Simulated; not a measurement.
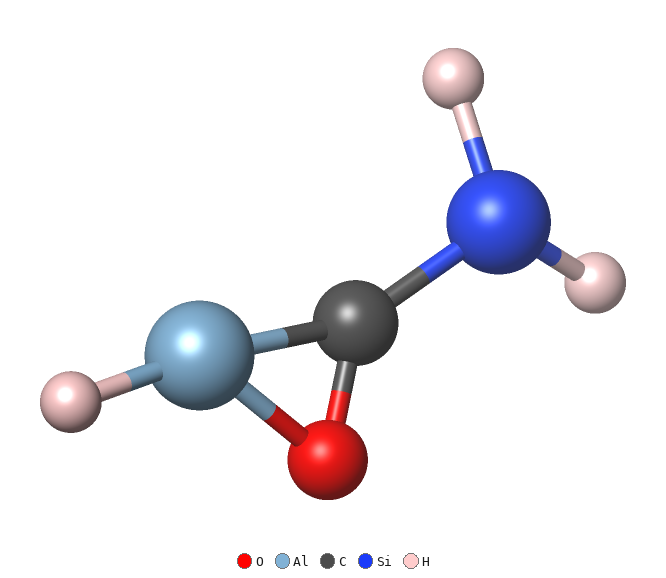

Rendered structure (ball-and-stick style).

Computed geometry: PBE-D4/def2-SVP optimisation. No frequency run is at hand to confirm it as a minimum.

Describe the molecule.

It has 7 atoms: 1 carbon, 3 hydrogen, 1 aluminium, 1 oxygen and 1 silicon (CH3AlOSi). This geometry has C1 symmetry.

Time and hardware: the run behind this (7 atoms in its input) took 26 s of wall time on 2 threads of Arm Neoverse V1. The host was shared with other jobs. The program was a development build.
